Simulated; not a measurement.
**Molecular dynamics, with input and output: SiN2H4 (part 2 of 3)**

SiN2H4; UKS PBE0-D4/def2-SVP. It belongs to a series of runs on one base structure; here: dynamics from the last frame of an earlier run.

Geometry of the input (Å):
```
N  -1.1943  0.3396  -0.3341
Si -0.1810  -1.0873  -0.4414
N  1.2007  -0.3671  0.3060
H  -2.1801  0.3301  -0.6511
H  -0.8254  1.2799  -0.1849
H  1.1625  0.4620  0.9124
H  2.0588  -0.8931  0.4766
```

## Output, continued
```
md step    86: t =    86.00 fs  T =  1035.2 K  F+E_penalty+E_count = -10911.61116704 eV  E_kin = 0.669030 eV  conserved = -10910.94213675 eV  (28 SCF iters, 3 dispersion substeps)
md step    87: t =    87.00 fs  T =  1049.6 K  F+E_penalty+E_count = -10911.62142881 eV  E_kin = 0.678364 eV  conserved = -10910.94306478 eV  (29 SCF iters, 3 dispersion substeps)
md step    88: t =    88.00 fs  T =   986.7 K  F+E_penalty+E_count = -10911.57930565 eV  E_kin = 0.637691 eV  conserved = -10910.94161503 eV  (29 SCF iters, 3 dispersion substeps)
md step    89: t =    89.00 fs  T =   875.5 K  F+E_penalty+E_count = -10911.50489803 eV  E_kin = 0.565808 eV  conserved = -10910.93908976 eV  (28 SCF iters, 3 dispersion substeps)
md step    90: t =    90.00 fs  T =   766.0 K  F+E_penalty+E_count = -10911.43390282 eV  E_kin = 0.495088 eV  conserved = -10910.93881522 eV  (28 SCF iters, 3 dispersion substeps)
md step    91: t =    91.00 fs  T =   669.4 K  F+E_penalty+E_count = -10911.37260026 eV  E_kin = 0.432628 eV  conserved = -10910.93997242 eV  (31 SCF iters, 3 dispersion substeps)
md step    92: t =    92.00 fs  T =   572.2 K  F+E_penalty+E_count = -10911.30861700 eV  E_kin = 0.369801 eV  conserved = -10910.93881566 eV  (30 SCF iters, 3 dispersion substeps)
md step    93: t =    93.00 fs  T =   493.2 K  F+E_penalty+E_count = -10911.25648332 eV  E_kin = 0.318730 eV  conserved = -10910.93775362 eV  (30 SCF iters, 3 dispersion substeps)
md step    94: t =    94.00 fs  T =   450.3 K  F+E_penalty+E_count = -10911.22979653 eV  E_kin = 0.291050 eV  conserved = -10910.93874610 eV  (30 SCF iters, 3 dispersion substeps)
md step    95: t =    95.00 fs  T =   428.0 K  F+E_penalty+E_count = -10911.21595976 eV  E_kin = 0.276597 eV  conserved = -10910.93936282 eV  (30 SCF iters, 3 dispersion substeps)
md step    96: t =    96.00 fs  T =   411.1 K  F+E_penalty+E_count = -10911.20518465 eV  E_kin = 0.265678 eV  conserved = -10910.93950655 eV  (30 SCF iters, 3 dispersion substeps)
md step    97: t =    97.00 fs  T =   394.8 K  F+E_penalty+E_count = -10911.19508173 eV  E_kin = 0.255162 eV  conserved = -10910.93991981 eV  (30 SCF iters, 3 dispersion substeps)
md step    98: t =    98.00 fs  T =   373.0 K  F+E_penalty+E_count = -10911.18101512 eV  E_kin = 0.241085 eV  conserved = -10910.93993036 eV  (29 SCF iters, 3 dispersion substeps)
md step    99: t =    99.00 fs  T =   347.5 K  F+E_penalty+E_count = -10911.16383791 eV  E_kin = 0.224592 eV  conserved = -10910.93924549 eV  (30 SCF iters, 3 dispersion substeps)
md step   100: t =   100.00 fs  T =   327.0 K  F+E_penalty+E_count = -10911.15099477 eV  E_kin = 0.211338 eV  conserved = -10910.93965722 eV  (31 SCF iters, 3 dispersion substeps)
md step   101: t =   101.00 fs  T =   308.7 K  F+E_penalty+E_count = -10911.13846340 eV  E_kin = 0.199537 eV  conserved = -10910.93892638 eV  (30 SCF iters, 3 dispersion substeps)
md step   102: t =   102.00 fs  T =   310.6 K  F+E_penalty+E_count = -10911.13759254 eV  E_kin = 0.200767 eV  conserved = -10910.93682566 eV  (30 SCF iters, 3 dispersion substeps)
md step   103: t =   103.00 fs  T =   370.8 K  F+E_penalty+E_count = -10911.17637912 eV  E_kin = 0.239666 eV  conserved = -10910.93671333 eV  (30 SCF iters, 3 dispersion substeps)
md step   104: t =   104.00 fs  T =   494.8 K  F+E_penalty+E_count = -10911.25752145 eV  E_kin = 0.319787 eV  conserved = -10910.93773457 eV  (29 SCF iters, 3 dispersion substeps)
md step   105: t =   105.00 fs  T =   658.3 K  F+E_penalty+E_count = -10911.36445396 eV  E_kin = 0.425431 eV  conserved = -10910.93902341 eV  (29 SCF iters, 3 dispersion substeps)
md step   106: t =   106.00 fs  T =   828.7 K  F+E_penalty+E_count = -10911.47582499 eV  E_kin = 0.535609 eV  conserved = -10910.94021558 eV  (30 SCF iters, 3 dispersion substeps)
md step   107: t =   107.00 fs  T =   979.3 K  F+E_penalty+E_count = -10911.57336739 eV  E_kin = 0.632940 eV  conserved = -10910.94042743 eV  (29 SCF iters, 3 dispersion substeps)
md step   108: t =   108.00 fs  T =  1102.9 K  F+E_penalty+E_count = -10911.65321433 eV  E_kin = 0.712784 eV  conserved = -10910.94043015 eV  (28 SCF iters, 3 dispersion substeps)
md step   109: t =   109.00 fs  T =  1193.1 K  F+E_penalty+E_count = -10911.71319818 eV  E_kin = 0.771103 eV  conserved = -10910.94209522 eV  (27 SCF iters, 3 dispersion substeps)
md step   110: t =   110.00 fs  T =  1226.5 K  F+E_penalty+E_count = -10911.73449961 eV  E_kin = 0.792680 eV  conserved = -10910.94181999 eV  (27 SCF iters, 3 dispersion substeps)
md step   111: t =   111.00 fs  T =  1214.1 K  F+E_penalty+E_count = -10911.72448247 eV  E_kin = 0.784674 eV  conserved = -10910.93980874 eV  (28 SCF iters, 3 dispersion substeps)
md step   112: t =   112.00 fs  T =  1194.2 K  F+E_penalty+E_count = -10911.71166719 eV  E_kin = 0.771813 eV  conserved = -10910.93985379 eV  (28 SCF iters, 3 dispersion substeps)
md step   113: t =   113.00 fs  T =  1174.7 K  F+E_penalty+E_count = -10911.69907481 eV  E_kin = 0.759199 eV  conserved = -10910.93987617 eV  (28 SCF iters, 3 dispersion substeps)
md step   114: t =   114.00 fs  T =  1153.9 K  F+E_penalty+E_count = -10911.68541711 eV  E_kin = 0.745766 eV  conserved = -10910.93965117 eV  (28 SCF iters, 3 dispersion substeps)
md step   115: t =   115.00 fs  T =  1128.7 K  F+E_penalty+E_count = -10911.67041735 eV  E_kin = 0.729460 eV  conserved = -10910.94095741 eV  (29 SCF iters, 3 dispersion substeps)
md step   116: t =   116.00 fs  T =  1070.4 K  F+E_penalty+E_count = -10911.63423064 eV  E_kin = 0.691774 eV  conserved = -10910.94245662 eV  (28 SCF iters, 3 dispersion substeps)
md step   117: t =   117.00 fs  T =   956.8 K  F+E_penalty+E_count = -10911.55941272 eV  E_kin = 0.618387 eV  conserved = -10910.94102598 eV  (28 SCF iters, 3 dispersion substeps)
md step   118: t =   118.00 fs  T =   818.1 K  F+E_penalty+E_count = -10911.46843620 eV  E_kin = 0.528758 eV  conserved = -10910.93967847 eV  (27 SCF iters, 3 dispersion substeps)
md step   119: t =   119.00 fs  T =   692.3 K  F+E_penalty+E_count = -10911.38683295 eV  E_kin = 0.447415 eV  conserved = -10910.93941775 eV  (27 SCF iters, 3 dispersion substeps)
md step   120: t =   120.00 fs  T =   594.5 K  F+E_penalty+E_count = -10911.32327832 eV  E_kin = 0.384206 eV  conserved = -10910.93907264 eV  (28 SCF iters, 3 dispersion substeps)
md step   121: t =   121.00 fs  T =   533.7 K  F+E_penalty+E_count = -10911.28323243 eV  E_kin = 0.344950 eV  conserved = -10910.93828291 eV  (27 SCF iters, 3 dispersion substeps)
md step   122: t =   122.00 fs  T =   528.3 K  F+E_penalty+E_count = -10911.27820696 eV  E_kin = 0.341445 eV  conserved = -10910.93676236 eV  (29 SCF iters, 3 dispersion substeps)
md step   123: t =   123.00 fs  T =   604.6 K  F+E_penalty+E_count = -10911.32758265 eV  E_kin = 0.390758 eV  conserved = -10910.93682435 eV  (28 SCF iters, 3 dispersion substeps)
md step   124: t =   124.00 fs  T =   754.9 K  F+E_penalty+E_count = -10911.42745294 eV  E_kin = 0.487917 eV  conserved = -10910.93953604 eV  (28 SCF iters, 3 dispersion substeps)
md step   125: t =   125.00 fs  T =   920.3 K  F+E_penalty+E_count = -10911.53685245 eV  E_kin = 0.594780 eV  conserved = -10910.94207289 eV  (28 SCF iters, 3 dispersion substeps)
md step   126: t =   126.00 fs  T =  1051.5 K  F+E_penalty+E_count = -10911.62043792 eV  E_kin = 0.679574 eV  conserved = -10910.94086387 eV  (27 SCF iters, 3 dispersion substeps)
md step   127: t =   127.00 fs  T =  1161.0 K  F+E_penalty+E_count = -10911.69071605 eV  E_kin = 0.750342 eV  conserved = -10910.94037378 eV  (28 SCF iters, 3 dispersion substeps)
md step   128: t =   128.00 fs  T =  1251.4 K  F+E_penalty+E_count = -10911.75134010 eV  E_kin = 0.808756 eV  conserved = -10910.94258430 eV  (28 SCF iters, 3 dispersion substeps)
md step   129: t =   129.00 fs  T =  1278.1 K  F+E_penalty+E_count = -10911.76963347 eV  E_kin = 0.826068 eV  conserved = -10910.94356532 eV  (28 SCF iters, 3 dispersion substeps)
md step   130: t =   130.00 fs  T =  1217.6 K  F+E_penalty+E_count = -10911.72878616 eV  E_kin = 0.786950 eV  conserved = -10910.94183581 eV  (27 SCF iters, 3 dispersion substeps)
md step   131: t =   131.00 fs  T =  1105.7 K  F+E_penalty+E_count = -10911.65339285 eV  E_kin = 0.714623 eV  conserved = -10910.93876999 eV  (28 SCF iters, 3 dispersion substeps)
md step   132: t =   132.00 fs  T =  1008.2 K  F+E_penalty+E_count = -10911.58878675 eV  E_kin = 0.651598 eV  conserved = -10910.93718846 eV  (29 SCF iters, 3 dispersion substeps)
md step   133: t =   133.00 fs  T =   956.4 K  F+E_penalty+E_count = -10911.55721864 eV  E_kin = 0.618133 eV  conserved = -10910.93908539 eV  (28 SCF iters, 3 dispersion substeps)
md step   134: t =   134.00 fs  T =   909.5 K  F+E_penalty+E_count = -10911.52986504 eV  E_kin = 0.587833 eV  conserved = -10910.94203164 eV  (29 SCF iters, 3 dispersion substeps)
md step   135: t =   135.00 fs  T =   817.9 K  F+E_penalty+E_count = -10911.46826118 eV  E_kin = 0.528606 eV  conserved = -10910.93965491 eV  (28 SCF iters, 3 dispersion substeps)
md step   136: t =   136.00 fs  T =   727.7 K  F+E_penalty+E_count = -10911.40617999 eV  E_kin = 0.470335 eV  conserved = -10910.93584514 eV  (28 SCF iters, 3 dispersion substeps)
md step   137: t =   137.00 fs  T =   705.4 K  F+E_penalty+E_count = -10911.39442994 eV  E_kin = 0.455926 eV  conserved = -10910.93850424 eV  (30 SCF iters, 3 dispersion substeps)
md step   138: t =   138.00 fs  T =   704.3 K  F+E_penalty+E_count = -10911.39783664 eV  E_kin = 0.455159 eV  conserved = -10910.94267758 eV  (29 SCF iters, 3 dispersion substeps)
md step   139: t =   139.00 fs  T =   642.6 K  F+E_penalty+E_count = -10911.35717626 eV  E_kin = 0.415288 eV  conserved = -10910.94188790 eV  (30 SCF iters, 3 dispersion substeps)
md step   140: t =   140.00 fs  T =   532.4 K  F+E_penalty+E_count = -10911.28202521 eV  E_kin = 0.344078 eV  conserved = -10910.93794752 eV  (29 SCF iters, 3 dispersion substeps)
md step   141: t =   141.00 fs  T =   455.2 K  F+E_penalty+E_count = -10911.23004121 eV  E_kin = 0.294186 eV  conserved = -10910.93585515 eV  (28 SCF iters, 3 dispersion substeps)
md step   142: t =   142.00 fs  T =   453.5 K  F+E_penalty+E_count = -10911.23150590 eV  E_kin = 0.293101 eV  conserved = -10910.93840503 eV  (30 SCF iters, 3 dispersion substeps)
md step   143: t =   143.00 fs  T =   470.6 K  F+E_penalty+E_count = -10911.24710128 eV  E_kin = 0.304143 eV  conserved = -10910.94295800 eV  (29 SCF iters, 3 dispersion substeps)
md step   144: t =   144.00 fs  T =   421.8 K  F+E_penalty+E_count = -10911.21398550 eV  E_kin = 0.272599 eV  conserved = -10910.94138663 eV  (29 SCF iters, 3 dispersion substeps)
md step   145: t =   145.00 fs  T =   344.5 K  F+E_penalty+E_count = -10911.15768007 eV  E_kin = 0.222627 eV  conserved = -10910.93505329 eV  (29 SCF iters, 3 dispersion substeps)
md step   146: t =   146.00 fs  T =   355.3 K  F+E_penalty+E_count = -10911.16539724 eV  E_kin = 0.229602 eV  conserved = -10910.93579517 eV  (30 SCF iters, 3 dispersion substeps)
md step   147: t =   147.00 fs  T =   445.7 K  F+E_penalty+E_count = -10911.22934731 eV  E_kin = 0.288087 eV  conserved = -10910.94126008 eV  (30 SCF iters, 3 dispersion substeps)
md step   148: t =   148.00 fs  T =   509.7 K  F+E_penalty+E_count = -10911.27147674 eV  E_kin = 0.329432 eV  conserved = -10910.94204472 eV  (29 SCF iters, 3 dispersion substeps)
md step   149: t =   149.00 fs  T =   521.8 K  F+E_penalty+E_count = -10911.27551550 eV  E_kin = 0.337209 eV  conserved = -10910.93830677 eV  (29 SCF iters, 3 dispersion substeps)
these checks for a lower state are left out or cut short: starts, cluster_reference, orbital_swaps, neighbouring_geometries, increment
711 factors; integrals over basis functions are off by at most 6.4e-4 eV
mean field -10911.20358889 eV, -400.9793360125 hartree, gradient 3.4e-5 eV, S^2 0.000000; 0 other end points of the search recorded, 0 dependent functions left out
the calculation of the forces begins
reference -10911.20361316 eV, -400.9793369040 hartree; 16, 16 occupied and 50, 50 virtual orbitals, 711 factors
711 factors; integrals over basis functions are off by at most 6.4e-4 eV
mean field -10911.20358889 eV, -400.9793360125 hartree, gradient 3.4e-5 eV, S^2 0.000000; 1 other end points of the search recorded, 0 dependent functions left out
the calculation of the forces begins
reference -10911.20361316 eV, -400.9793369040 hartree; 16, 16 occupied and 50, 50 virtual orbitals, 711 factors
md step   150: t =   150.00 fs  T =   554.5 K  F+E_penalty+E_count = -10911.29396430 eV  E_kin = 0.358385 eV  conserved = -10910.93557933 eV  (29 SCF iters, 3 dispersion substeps)
```

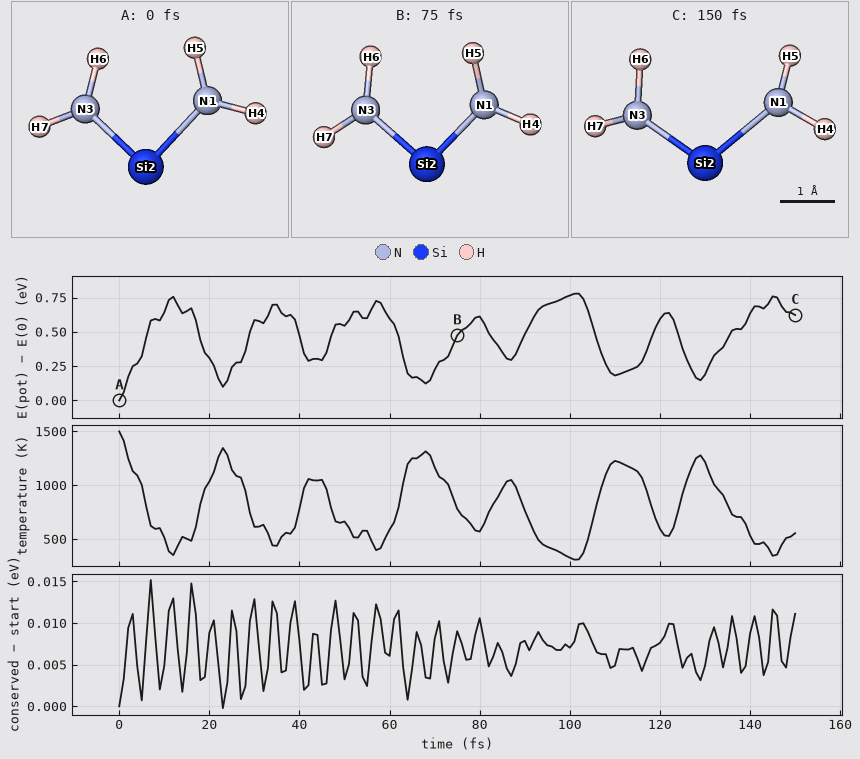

Fig. 1: Frames of the molecular dynamics (ball-and-stick, seen at a tilt) above the curves, on which the letters mark them. The trajectory kept here has 151 frames over 150 fs. The temperature starts at 1500 K, ranges from 309 to 1500 K and averages 745 K over the second half. The potential energy ends 0.622 eV above its first value. The conserved quantity stays within 0.015 eV. After an unweighted best fit of the last frame on the first, the root-mean-square displacement is 0.37 Å.

```
Total energy: -10911.29398856 eV, -400.9826581390 hartree
Atom 0 at    -1.375742     0.397421    -0.439566 Å, force     0.934551    -2.194217    -0.162492 eV/Å
Atom 1 at    -0.152641    -1.016109    -0.410521 Å, force    -1.423025     0.117089    -0.305363 eV/Å
Atom 2 at     1.348077    -0.536385     0.331291 Å, force     0.648935     2.117670     0.946774 eV/Å
Atom 3 at    -2.355407     0.118468    -0.711185 Å, force     1.543270     0.352489     0.379640 eV/Å
Atom 4 at    -1.377102     1.143641     0.236697 Å, force    -0.098599     0.515009     0.221692 eV/Å
Atom 5 at     1.457727     0.497183     0.498940 Å, force     0.024107    -1.202335    -0.007924 eV/Å
Atom 6 at     2.175411    -1.014165     0.783698 Å, force    -1.629239     0.294295    -1.072327 eV/Å
Dipole moment:     0.146161     0.368513     0.395549 e Å
```

## Trajectory as extended XYZ (Å, eV, eV/Å), 28 of the 151 frames kept, from step=0 to step=150
```
7
Properties=species:S:1:pos:R:3:forces:R:3 step=0 time_fs=0.0 energy=-10911.91615 temperature=1500.0
N    -1.1943    0.3396   -0.3341   -0.6114  -0.4638  -0.4236
Si   -0.1810   -1.0873   -0.4414   -0.3582   0.6431   0.0853
N     1.2007   -0.3671    0.3060    0.4966   0.0492   0.5414
H    -2.1801    0.3301   -0.6511    0.9596   0.1257   0.2637
H    -0.8254    1.2799   -0.1849   -0.2613  -0.1646   0.0399
H     1.1625    0.4620    0.9124    0.0496  -0.3147  -0.4043
H     2.0588   -0.8931    0.4766   -0.2749   0.1251  -0.1023
7
Properties=species:S:1:pos:R:3:forces:R:3 step=6 time_fs=6.0 energy=-10911.45592 temperature=800.4
N    -1.3042    0.3663   -0.3408    0.8997  -2.0961  -0.3000
Si   -0.1618   -1.0982   -0.4522   -0.8846   1.8001   0.7228
N     1.2646   -0.3773    0.3497   -2.1664  -2.1403  -1.8165
H    -2.2860    0.5782   -0.6070    1.2334  -0.5110   0.0882
H    -0.7167    1.1711   -0.2743   -0.0690   1.1892   0.2045
H     1.3061    0.5322    0.7137    0.5248   1.4667   0.8913
H     2.0169   -1.0285    0.5091    0.4622   0.2914   0.2097
7
Properties=species:S:1:pos:R:3:forces:R:3 step=11 time_fs=11.0 energy=-10911.18459 temperature=385.8
N    -1.3602    0.3611   -0.3470    4.7771  -0.5574   0.4065
Si   -0.1539   -1.0911   -0.4550   -1.0961   1.8532   0.8748
N     1.2854   -0.4011    0.3673   -0.7376   1.5630  -0.3857
H    -2.2586    0.6853   -0.6004   -1.2698  -0.3538  -0.6504
H    -0.7362    1.2039   -0.3134   -0.9323  -0.6473   0.2775
H     1.5360    0.6203    0.6002   -0.5545  -2.1923  -0.3401
H     2.0496   -1.0496    0.5744   -0.1867   0.3346  -0.1826
7
Properties=species:S:1:pos:R:3:forces:R:3 step=17 time_fs=17.0 energy=-10911.33076 temperature=611.3
N    -1.3538    0.3374   -0.3524    0.4597  -0.5958  -0.6202
Si   -0.1565   -1.0626   -0.4488   -0.9831   1.1416   0.6714
N     1.2873   -0.4198    0.3729   -1.2538  -1.2730  -0.7377
H    -2.3104    0.5981   -0.7076    1.3387  -1.3257   0.2203
H    -0.9039    1.2290   -0.2607    0.4696   0.7781   0.4946
H     1.7090    0.4622    0.4511    0.0560   2.1647   0.1620
H     2.0544   -1.0332    0.6028   -0.0871  -0.8899  -0.1903
7
Properties=species:S:1:pos:R:3:forces:R:3 step=22 time_fs=22.0 energy=-10911.75706 temperature=1261.6
N    -1.3176    0.3130   -0.3611    1.9439   0.4806   0.3231
Si   -0.1680   -1.0278   -0.4372   -0.4874   0.2595   0.4303
N     1.2780   -0.4393    0.3661    0.6886   1.0800  -0.3721
H    -2.2153    0.2521   -0.8155   -0.1877   0.0717  -0.1431
H    -1.0229    1.2843   -0.1202   -0.6242  -0.9414  -0.2065
H     1.7394    0.5129    0.3508   -0.9239  -1.3539   0.2144
H     1.9926   -1.1539    0.5623   -0.4094   0.4034  -0.2462
7
Properties=species:S:1:pos:R:3:forces:R:3 step=28 time_fs=28.0 energy=-10911.55742 temperature=948.7
N    -1.2485    0.2822   -0.3754   -0.6106   1.7614   0.2968
Si   -0.1852   -0.9849   -0.4185    1.3321  -1.8814   0.1570
N     1.2647   -0.4583    0.3491   -0.5173   0.8332  -0.3605
H    -2.0268   -0.0901   -0.8933   -1.0053   0.8085  -0.0564
H    -1.3125    1.2300    0.0366   -0.1380  -0.8426  -0.5347
H     1.6576    0.4951    0.2874    0.0527  -0.9108   0.3948
H     1.8821   -1.2443    0.4618    0.8864   0.2318   0.1029
```

The PBE0-D4/def2-SVP dynamics run behind this (7 atoms in its input) needed 5.8 min on one thread of Arm Neoverse V2. The command was `dft run input.yaml --threads 1 --pin off --max-ram 2048MiB --backend cpu --events-out ev --progress --plain --runs-dir out`. The host was shared, so the time is rough. The program was a development build.
